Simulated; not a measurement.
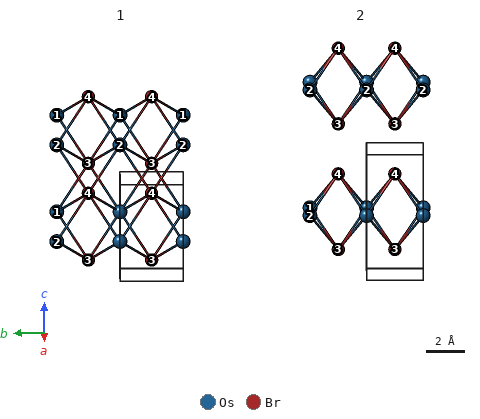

Two geometries of a crystal of OsBr (built on the AuCd (B19)_51 type) (coarse preliminary run), drawn at one scale. One is the start of a relaxation, the other its converged end. Style: ball-and-stick. Shown: the cell of the calculation, repeated 1 × 2 × 2 with one cell outlined, from a free direction.

These are results of an electronic-structure code, DFT PBE, scalar-relativistic, plane waves, PAW, not measurements. Settings: plane-wave cutoff 420 eV; k-point mesh 4 × 6 × 4; occupations gaussian; smearing width 0.1 eV; collinear spin; cell and atoms relaxed; force threshold 0.04 eV/Å; at most 70 steps.

Which one is relaxed?

Structure 2 is the relaxed one. Case: AuCd (B19) type (Pmma, No. 51). Over 17 accepted moves (19 points after the start) the energy falls by 2.809 eV per cell of the calculation. The largest force component goes from 1 to 0.025 eV/Å. The pressure goes from −15.87 to −0.01 GPa. The SCF was repeated twice at an unchanged geometry on a basis and grid sized afresh for the cell, which shifted the energy by 27.0 meV per cell of the calculation at most. The largest moves relative to the cell, 0.88 Å, are those of Os1 and Os2. Os1 goes along −c. Largest moves by element: Os 0.88 Å, Br 0.23 Å. The volume changes by +8.2 %, with a 5.035 → 4.676 Å (−7.1 %), b 3.332 → 2.984 Å (−10.4 %), c 5.140 → 6.685 Å (+30.0 %). Some distances before and after: Os1–Br3 3.067 → 4.708 Å, Os1–Os2 3.167 → 2.450 Å, Br3–Br4 3.174 → 3.786 Å, Os1–Br3 (another image) 3.059 → 2.675 Å. New bonds form: Os1–Os2 (3.17 → 2.45 Å). Bonds break: Os1–Br3 (3.07 → 4.71 Å), Os2–Br4 (3.07 → 4.71 Å). Bond angles that change, for instance: Br4–Os1–Br4 156.0° → 123.6°, Os2–Br3–Os2 156.0° → 123.6°, Br3–Os1–Br4 83.1° → 97.3°. The space group stays Pmma (No. 51). The program noted that the starting moments weren't kept.

Timing: the PBE cell relaxation behind this (4 atoms in its input) took 3.8 min of wall time on one thread of Arm Neoverse V2, with a peak memory of 0.44 GiB. The command was `dft run input.yaml --threads 1 --pin off --max-ram 2560MiB --backend cpu --events-out ev --progress --plain --runs-dir out`. The host was shared, so the time is rough. The program was a development build.
